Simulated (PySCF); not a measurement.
## Electronic structure of C₄H₇BO₂Si in real space

```
atom    x (Å)    y (Å)    z (Å)
   B  -2.0665  -1.6121   0.3585
   O  -2.6352  -0.4014   0.3240
   C  -1.7456   0.6647  -0.0282
  Si  -0.0725  -0.2423  -0.3515
   C   1.3499   0.2087   0.7899
   C   2.7804   0.1496   0.2955
   C   2.2997   1.3380   0.4526
   O  -0.7313  -1.6892   0.0576
   H  -2.6886  -2.5566   0.6386
   H  -2.1709   1.1697  -0.8975
   H  -1.7428   1.3749   0.8021
   H   0.2645  -0.2776  -1.7758
   H   1.2014   0.0027   1.8521
   H   3.5611  -0.5155   0.0251
   H   2.3919   2.3944   0.4135
```

Geometry: GFN2-xTB.

These are results of PBE0/def2-SVPD, SCF density, gas phase in PySCF 2.14.0, not measurements.

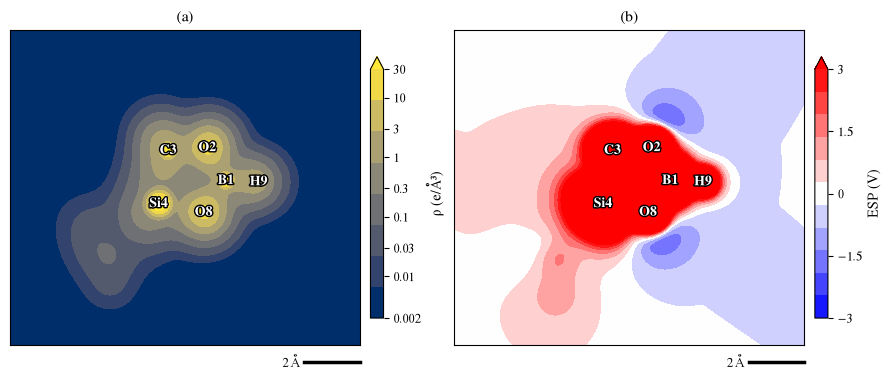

Figure 1. (a) total electron density; (b) electrostatic potential on the plane of atoms O8, B1 and H9.

> Read the bonding off the picture.

The section cuts through B, O, C, Si and H sites.
B–O (1.34 Å): ρ is about 2.3 e/Å³ halfway.
C–O (1.43 Å): ρ at the midpoint is about 1.9 e/Å³, with its minimum of 1.6 e/Å³ about 0.5 Å from C.
Si–O (1.64 Å): the density is about 1.1 e/Å³ at the midpoint.
C–Si (1.93 Å): ρ at the midpoint is about 0.92 e/Å³.
In this plane, outside the dense part of the molecule, the potential is most negative (−1.8 V) near O2.

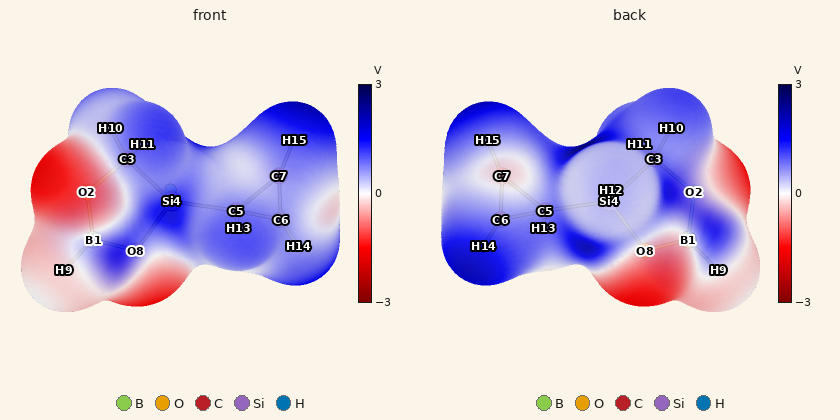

Figure 2. The electrostatic potential painted on the density surface at 0.004 e/bohr³, seen from the front and from behind; the colour scale runs from red (negative) to blue (positive).

> Which sites attract a positive test charge, and which a negative one?

A positive charge is drawn to the negative regions and a negative charge to the positive ones. The most negative region (about −1.6 V) lies over O2 and O8, the most positive (about +2.3 V) over Si4.

> How polar is the molecule by this calculation?

Its dipole moment is 3.45 D.

Timing: the TDDFT PBE0/def2-SVPD run behind this (15 atoms in its input) took 89 s on one thread of Arm Neoverse N1, with a peak memory of 0.85 GiB. The host was shared with other jobs.
